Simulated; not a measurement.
# Geometry relaxation of Br (part 1 of 2)

System: Br (Cmce, 4 atoms in the cell).
Method: DFT r2SCAN, scalar-relativistic, plane waves, PAW, no spin polarisation.

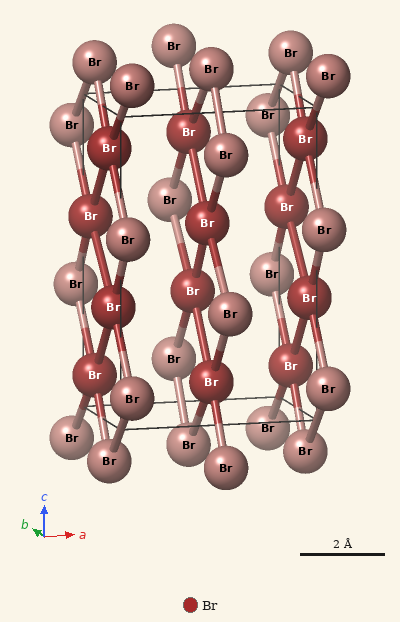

Fig. 1: The starting structure (ball-and-stick view of the cell 2 times as large as that of the calculation, set on its symmetry axes, seen at an oblique angle; neighbours outside the cell are drawn fainter).

Input file:
```yaml
crystal:
  lattice:
    - [2.4335, -1.65415, 0.0]
    - [2.4335, 1.65415, 0.0]
    - [0.0, 0.0, 7.5901]
  atoms:
    - { symbol: Br, position: [0.195, 0.805, 0.62284] }
    - { symbol: Br, position: [0.805, 0.195, 0.37716] }
    - { symbol: Br, position: [0.305, 0.695, 0.12284] }
    - { symbol: Br, position: [0.695, 0.305, 0.87716] }
basis:
  ecutwfc: 500
kpoints:
  mp_grid: { grid: [8, 8, 4] }
hamiltonian:
  xc: r2scan
scf:
  occupations: { method: gaussian, width: 0.1 }
output:
  forces: true
  stress: true
  eigenvalues: true
relax:
  adjacent_minimum: "off"
  f_tol: 0.05
  max_steps: 60
  cell: { stress_tol: 0.72, p_target: 72.0 }
```

Run on 2 threads of Intel Xeon @ 2.50GHz (Skylake/Cascade Lake), 189 GiB of memory available, shared host.

Command:
```bash
dft run input.yaml --threads 2 --pin off --max-ram 5120MiB --backend cpu --events-out ev --progress --plain --runs-dir out
```

Log:
```
Engine: dft, x86_64-unknown-linux-gnu
Pseudopotentials: kind: paw
Pseudopotential: Br, paw, valence charge 7, recommended cutoff 500 eV (meta_gga), Br.paw
Functional definition: r2SCAN
  parameter k0 = 0.174
  parameter k1 = 0.065
  parameter a1 = 4.9479
  exchange = r2scan_x(k0 = k0, k1 = k1, a1 = a1)
  correlation = r2scan_c
Crystal: 4 atoms, lattice volume = 61.106 Å³
Basis set: ecut = 500 eV, 1549 PW (Γ), exchange–correlation on 96×96×240 points (64 copies of the dense FFT grid, shifted against one another)
Bands: 18, of which v1, the nominal top of the filled ones, is band 14 counted from 1 (13 counted from 0)
Symmetry: 8 space group operations
Space group: Cmce (ITA 64), of the structure as read, at distance tolerance 3.9e-5 Å
k-points: 63 of 256
Non-local potential: Br, projectors of the file, l = 0: 2, l = 1: 2, l = 2: 2
PAW form: soft (Blöchl's): semilocal exchange-correlation on the pseudo side does not see the compensation charge
PAW frozen core: Br, regenerated for the run's functional (the file was generated under x = pbe(κ = 0.804, μ = 0.2195149727645171), c = pbe(β = 0.06672455060314922))
PAW one-centre angular grid: Br, 302 points (default); XC on 160 Gauss nodes
Initial density: superposition of atomic densities (neutral atoms: chi_scale 0, normalization atom), corrected by the library's trained network
Initial wavefunctions: pseudopotential atomic-orbital guess
Functional: x = r2scan, c = r2scan; τ floored in thin density (d = 2e-4 eV/Å³)
SCF iter   1: F=—  HF=-11163.871408 eV  |F-HF|=—  |Δ(HF+E_count)|=         —  Δρ=8.00e-3  dr2=1.71e-2  dr2_τ=5.02e-2  ethr=1.77e-3  ⟨swp⟩=6.5  Hψ=6887  notcnv=0
preconditioner: auto → none  [metal: Δε(μ)=0.095 eV  Ē_g=13.085 eV  σ=0.100 eV  W_gap=0.50  n_scr=8 (ndim 8)  ℏωp=25.1 eV  f_vac=0.000  D(μ)=0.19/eV (n_scr^D=0)  sad-step TF]
SCF iter   2: F=—  HF=-11164.008822 eV  |F-HF|=—  |Δ(HF+E_count)|=   1.37e-1  Δρ=5.38e-3  dr2=8.00e-3  dr2_τ=1.62e-4  ethr=6.09e-5  ⟨swp⟩=2.8  Hψ=2910  notcnv=0
SCF iter   3: F=—  HF=-11164.009978 eV  |F-HF|=—  |Δ(HF+E_count)|=   1.16e-3  Δρ=1.48e-3  dr2=1.41e-3  dr2_τ=1.63e-4  ethr=2.86e-5  ⟨swp⟩=2.5  Hψ=2055  notcnv=0
SCF iter   4: F=—  HF=-11164.009716 eV  |F-HF|=—  |Δ(HF+E_count)|=   2.61e-4  Δρ=6.01e-4  dr2=1.91e-4  dr2_τ=1.00e-5  ethr=5.03e-6  ⟨swp⟩=2.8  Hψ=2155  notcnv=0
SCF iter   5: F=—  HF=-11164.009731 eV  |F-HF|=—  |Δ(HF+E_count)|=   1.46e-5  Δρ=1.78e-4  dr2=2.21e-5  dr2_τ=7.97e-7  ethr=6.83e-7  ⟨swp⟩=2.3  Hψ=2040  notcnv=0
SCF iter   6: F=—  HF=-11164.009729 eV  |F-HF|=—  |Δ(HF+E_count)|=   2.15e-6  Δρ=3.07e-5  dr2=5.30e-7  dr2_τ=3.20e-8  ethr=7.91e-8  ⟨swp⟩=2.3  Hψ=1943  notcnv=0
SCF iter   7: F=-11164.009729 eV  HF=-11164.009729 eV  |F-HF|=1.71e-10  |Δ(HF+E_count)|=   2.94e-8  Δρ=3.56e-6  dr2=5.18e-9  dr2_τ=4.43e-10  ethr=3.57e-10  ⟨swp⟩=8.3  Hψ=6572  notcnv=0
SCF 1 converged in 7 iterations: F = -11164.009729 eV  dr2 = 5.18e-9
  greatest PAW one-centre occupation: 0.935 electrons in one spin orbital (limit 2), on the Br atom at site 3 (counted from 0), in its partial waves of l = 0
relax step   1: F+E_penalty+E_count = -11164.00972879 eV  Δ(F+E_penalty+E_count) = +0.000e0 eV  max|allowed force component| = 2.793e-1 eV/Å  Δτ_max = 0.0000 Å  P = +76.855 GPa  Ω = 61.106 Å³  (7 SCF iters, dr2 threshold 1.00e-7 eV, accepted)
Crystal: 4 atoms, lattice volume = 64.802 Å³
Basis set: ecut = 500 eV, 1649 PW (Γ), exchange–correlation on 96×96×240 points (64 copies of the dense FFT grid, shifted against one another)
Initial density: handed on by an earlier stage of this run
Initial wavefunctions: those handed on with the density
iter 1 solved again at ethr=1.09e-5 eV; its pass at ethr=3.10e-3 eV (dr2=3.04e-3 eV) is discarded
SCF iter   1: F=—  HF=-11165.478308 eV  |F-HF|=—  |Δ(HF+E_count)|=         —  Δρ=3.05e-3  dr2=3.45e-3  dr2_τ=3.25e-2  ethr=1.09e-5  ⟨swp⟩=2.5  Hψ=8942  notcnv=0
preconditioner: auto → none  [insulator: Δε(μ)=0.503 eV  Ē_g=12.840 eV  σ=0.100 eV  W_gap=1.00  n_scr=8 (ndim 8)  ℏωp=24.4 eV  f_vac=0.000  D(μ)=0.00/eV (n_scr^D=0)  ε∞_Penn≈4.6]
SCF iter   2: F=—  HF=-11165.565746 eV  |F-HF|=—  |Δ(HF+E_count)|=   8.74e-2  Δρ=1.80e-3  dr2=1.22e-3  dr2_τ=5.45e-5  ethr=1.09e-5  ⟨swp⟩=2.0  Hψ=2271  notcnv=0
SCF iter   3: F=—  HF=-11165.566040 eV  |F-HF|=—  |Δ(HF+E_count)|=   2.94e-4  Δρ=5.01e-4  dr2=2.03e-4  dr2_τ=1.81e-5  ethr=4.36e-6  ⟨swp⟩=2.0  Hψ=2016  notcnv=0
SCF iter   4: F=—  HF=-11165.565990 eV  |F-HF|=—  |Δ(HF+E_count)|=   4.94e-5  Δρ=1.74e-4  dr2=1.88e-5  dr2_τ=1.09e-6  ethr=7.27e-7  ⟨swp⟩=2.0  Hψ=1784  notcnv=0
SCF iter   5: F=—  HF=-11165.565989 eV  |F-HF|=—  |Δ(HF+E_count)|=   1.19e-6  Δρ=7.31e-5  dr2=3.38e-6  dr2_τ=1.29e-7  ethr=6.72e-8  ⟨swp⟩=2.4  Hψ=2022  notcnv=0
SCF iter   6: F=-11165.565989 eV  HF=-11165.565989 eV  |F-HF|=1.56e-8  |Δ(HF+E_count)|=   1.28e-7  Δρ=7.52e-6  dr2=1.59e-8  dr2_τ=2.08e-9  ethr=1.43e-9  ⟨swp⟩=5.4  Hψ=6714  notcnv=0
SCF 2 converged in 6 iterations: F = -11165.565989 eV  dr2 = 1.59e-8
  greatest PAW one-centre occupation: 0.934 electrons in one spin orbital (limit 2), on the Br atom at site 3 (counted from 0), in its partial waves of l = 0
relax step   2: F+E_penalty+E_count = -11165.56598945 eV  Δ(F+E_penalty+E_count) = -1.556e0 eV  max|allowed force component| = 1.411e-1 eV/Å  Δτ_max = 0.0104 Å  P = +61.869 GPa  Ω = 64.802 Å³  energy of the carried Pulay correction = -1.517e-3 eV  (6 SCF iters, dr2 threshold 4.00e-7 eV, rejected (line search))
Crystal: 4 atoms, lattice volume = 62.203 Å³
Basis set: ecut = 500 eV, 1581 PW (Γ), exchange–correlation on 96×96×240 points (64 copies of the dense FFT grid, shifted against one another)
iter 1 solved again at ethr=3.77e-6 eV; its pass at ethr=3.10e-3 eV (dr2=1.06e-3 eV) is discarded
SCF iter   1: F=—  HF=-11164.482657 eV  |F-HF|=—  |Δ(HF+E_count)|=         —  Δρ=1.82e-3  dr2=1.15e-3  dr2_τ=1.34e-2  ethr=3.77e-6  ⟨swp⟩=3.2  Hψ=9019  notcnv=0
preconditioner: auto → none  [insulator: Δε(μ)=0.307 eV  Ē_g=13.006 eV  σ=0.100 eV  W_gap=0.96  n_scr=8 (ndim 8)  ℏωp=24.9 eV  f_vac=0.000  D(μ)=0.04/eV (n_scr^D=0)  ε∞_Penn≈4.7]
SCF iter   2: F=—  HF=-11164.525445 eV  |F-HF|=—  |Δ(HF+E_count)|=   4.28e-2  Δρ=1.26e-3  dr2=5.71e-4  dr2_τ=2.00e-5  ethr=3.77e-6  ⟨swp⟩=3.0  Hψ=2538  notcnv=0
SCF iter   3: F=—  HF=-11164.525583 eV  |F-HF|=—  |Δ(HF+E_count)|=   1.38e-4  Δρ=4.19e-4  dr2=1.05e-4  dr2_τ=1.05e-5  ethr=2.04e-6  ⟨swp⟩=2.0  Hψ=2016  notcnv=0
SCF iter   4: F=—  HF=-11164.525582 eV  |F-HF|=—  |Δ(HF+E_count)|=   8.44e-7  Δρ=1.26e-4  dr2=8.42e-6  dr2_τ=3.61e-7  ethr=3.74e-7  ⟨swp⟩=2.6  Hψ=2097  notcnv=0
SCF iter   5: F=—  HF=-11164.525582 eV  |F-HF|=—  |Δ(HF+E_count)|=   2.74e-7  Δρ=2.10e-5  dr2=4.85e-7  dr2_τ=1.14e-8  ethr=3.01e-8  ⟨swp⟩=2.1  Hψ=1906  notcnv=0
SCF iter   6: F=—  HF=-11164.525582 eV  |F-HF|=—  |Δ(HF+E_count)|=   1.41e-7  Δρ=7.32e-6  dr2=2.40e-8  dr2_τ=1.37e-9  ethr=1.73e-9  ⟨swp⟩=2.2  Hψ=1892  notcnv=0
SCF iter   7: F=-11164.525582 eV  HF=-11164.525582 eV  |F-HF|=9.60e-10  |Δ(HF+E_count)|=   1.18e-8  Δρ=1.48e-6  dr2=6.54e-10  dr2_τ=7.60e-11  ethr=2.96e-11  ⟨swp⟩=6.2  Hψ=5119  notcnv=0
SCF 3 converged in 7 iterations: F = -11164.525582 eV  dr2 = 6.54e-10
relax step   3: F+E_penalty+E_count = -11164.52558245 eV  Δ(F+E_penalty+E_count) = -5.159e-1 eV  max|allowed force component| = 2.050e-1 eV/Å  Δτ_max = 0.0067 Å  P = +71.828 GPa  Ω = 62.203 Å³  energy of the carried Pulay correction = -4.599e-4 eV  (7 SCF iters, accepted)
Crystal: 4 atoms, lattice volume = 61.919 Å³
Basis set: ecut = 500 eV, 1573 PW (Γ), exchange–correlation on 96×96×240 points (64 copies of the dense FFT grid, shifted against one another)
iter 1 solved again at ethr=1.97e-5 eV; its pass at ethr=3.10e-3 eV (dr2=5.53e-3 eV) is discarded
SCF iter   1: F=—  HF=-11164.379289 eV  |F-HF|=—  |Δ(HF+E_count)|=         —  Δρ=4.39e-3  dr2=5.37e-3  dr2_τ=3.34e-2  ethr=1.97e-5  ⟨swp⟩=2.5  Hψ=8679  notcnv=0
preconditioner: auto → none  [insulator: Δε(μ)=0.120 eV  Ē_g=12.909 eV  σ=0.100 eV  W_gap=0.60  n_scr=8 (ndim 8)  ℏωp=25.0 eV  f_vac=0.000  D(μ)=0.37/eV (n_scr^D=2)  ε∞_Penn≈4.7]
SCF iter   2: F=—  HF=-11164.391868 eV  |F-HF|=—  |Δ(HF+E_count)|=   1.26e-2  Δρ=1.91e-3  dr2=8.88e-4  dr2_τ=6.65e-5  ethr=1.92e-5  ⟨swp⟩=2.0  Hψ=1987  notcnv=0
SCF iter   3: F=—  HF=-11164.391978 eV  |F-HF|=—  |Δ(HF+E_count)|=   1.10e-4  Δρ=4.08e-4  dr2=1.44e-4  dr2_τ=3.56e-6  ethr=3.17e-6  ⟨swp⟩=2.3  Hψ=1973  notcnv=0
SCF iter   4: F=—  HF=-11164.391944 eV  |F-HF|=—  |Δ(HF+E_count)|=   3.43e-5  Δρ=1.16e-4  dr2=2.87e-6  dr2_τ=3.44e-7  ethr=5.16e-7  ⟨swp⟩=2.0  Hψ=1759  notcnv=0
SCF iter   5: F=-11164.391948 eV  HF=-11164.391948 eV  |F-HF|=6.59e-8  |Δ(HF+E_count)|=   4.12e-6  Δρ=2.02e-5  dr2=1.16e-7  dr2_τ=1.26e-8  ethr=1.43e-9  ⟨swp⟩=8.4  Hψ=6840  notcnv=0
SCF 4 converged in 5 iterations: F = -11164.391948 eV  dr2 = 1.16e-7
relax step   4: F+E_penalty+E_count = -11164.39194833 eV  Δ(F+E_penalty+E_count) = +1.336e-1 eV  max|allowed force component| = 8.993e-2 eV/Å  Δτ_max = 0.0313 Å  P = +71.661 GPa  Ω = 61.919 Å³  energy of the carried Pulay correction = -3.417e-4 eV  (5 SCF iters, dr2 threshold 4.00e-7 eV, rejected (line search))
Crystal: 4 atoms, lattice volume = 62.030 Å³
Basis set: ecut = 500 eV, 1563 PW (Γ), exchange–correlation on 96×96×240 points (64 copies of the dense FFT grid, shifted against one another)
iter 1 solved again at ethr=5.53e-6 eV; its pass at ethr=3.10e-3 eV (dr2=1.55e-3 eV) is discarded
SCF iter   1: F=—  HF=-11164.452238 eV  |F-HF|=—  |Δ(HF+E_count)|=         —  Δρ=2.35e-3  dr2=1.63e-3  dr2_τ=6.91e-3  ethr=5.53e-6  ⟨swp⟩=3.5  Hψ=8883  notcnv=0
preconditioner: auto → none  [insulator: Δε(μ)=0.224 eV  Ē_g=12.953 eV  σ=0.100 eV  W_gap=0.87  n_scr=8 (ndim 8)  ℏωp=24.9 eV  f_vac=0.000  D(μ)=0.11/eV (n_scr^D=0)  ε∞_Penn≈4.7]
SCF iter   2: F=—  HF=-11164.456376 eV  |F-HF|=—  |Δ(HF+E_count)|=   4.14e-3  Δρ=9.95e-4  dr2=2.50e-4  dr2_τ=1.23e-5  ethr=5.53e-6  ⟨swp⟩=2.0  Hψ=2011  notcnv=0
SCF iter   3: F=—  HF=-11164.456407 eV  |F-HF|=—  |Δ(HF+E_count)|=   3.07e-5  Δρ=1.88e-4  dr2=2.46e-5  dr2_τ=6.79e-7  ethr=8.92e-7  ⟨swp⟩=2.9  Hψ=2183  notcnv=0
SCF iter   4: F=—  HF=-11164.456403 eV  |F-HF|=—  |Δ(HF+E_count)|=   3.73e-6  Δρ=6.13e-5  dr2=9.69e-7  dr2_τ=7.69e-8  ethr=8.80e-8  ⟨swp⟩=2.0  Hψ=1765  notcnv=0
SCF iter   5: F=—  HF=-11164.456406 eV  |F-HF|=—  |Δ(HF+E_count)|=   3.20e-6  Δρ=1.18e-5  dr2=4.01e-8  dr2_τ=3.11e-9  ethr=3.46e-9  ⟨swp⟩=2.3  Hψ=2050  notcnv=0
SCF iter   6: F=-11164.456406 eV  HF=-11164.456406 eV  |F-HF|=8.73e-11  |Δ(HF+E_count)|=   2.26e-8  Δρ=1.71e-6  dr2=1.16e-9  dr2_τ=1.02e-10  ethr=2.96e-11  ⟨swp⟩=7.2  Hψ=6358  notcnv=0
SCF 5 converged in 6 iterations: F = -11164.456406 eV  dr2 = 1.16e-9
relax step   5: F+E_penalty+E_count = -11164.45640625 eV  Δ(F+E_penalty+E_count) = +6.918e-2 eV  max|allowed force component| = 3.685e-2 eV/Å  Δτ_max = 0.0182 Å  P = +71.775 GPa  Ω = 62.030 Å³  energy of the carried Pulay correction = -3.876e-4 eV  (6 SCF iters, accepted)
Initial wavefunctions: pseudopotential atomic-orbital guess (no wavefunctions were taken with the density)
iter 1 solved again at ethr=1.59e-7 eV; its pass at ethr=3.10e-3 eV (dr2=4.45e-5 eV) is discarded
SCF iter   1: F=—  HF=-11164.456817 eV  |F-HF|=—  |Δ(HF+E_count)|=         —  Δρ=3.11e-5  dr2=4.32e-8  dr2_τ=2.96e-7  ethr=1.59e-7  ⟨swp⟩=4.8  Hψ=11135  notcnv=0
preconditioner: auto → none  [insulator: Δε(μ)=0.213 eV  Ē_g=12.952 eV  σ=0.100 eV  W_gap=0.85  n_scr=8 (ndim 8)  ℏωp=24.9 eV  f_vac=0.000  D(μ)=0.12/eV (n_scr^D=0)  ε∞_Penn≈4.7]
SCF iter   2: F=—  HF=-11164.456819 eV  |F-HF|=—  |Δ(HF+E_count)|=   2.08e-6  Δρ=1.58e-5  dr2=1.15e-8  dr2_τ=4.75e-8  ethr=1.54e-10  ⟨swp⟩=3.8  Hψ=2769  notcnv=0
SCF iter   3: F=-11164.456819 eV  HF=-11164.456819 eV  |F-HF|=8.33e-10  |Δ(HF+E_count)|=   1.08e-7  Δρ=1.86e-6  dr2=2.22e-9  dr2_τ=4.88e-10  ethr=2.96e-11  ⟨swp⟩=8.0  Hψ=6180  notcnv=0
SCF 6 converged in 3 iterations: F = -11164.456819 eV  dr2 = 2.22e-9
relax step   6: F+E_penalty+E_count = -11164.45681947 eV  Δ(F+E_penalty+E_count) = -4.132e-4 eV  max|allowed force component| = 3.685e-2 eV/Å  Δτ_max = 0.0000 Å  P = +71.774 GPa  Ω = 62.030 Å³  stress off target by 6.23e-1 GPa  SCF on the basis re-selected at this cell (its energy is not comparable with the rows above)  (3 SCF iters)
```

Timing: the r2SCAN cell relaxation behind this (4 atoms in its input) took 60 s of wall time on 2 threads of Intel Xeon at 2.5 GHz (Skylake/Cascade Lake). The machine was shared with other jobs. The program was a development build.
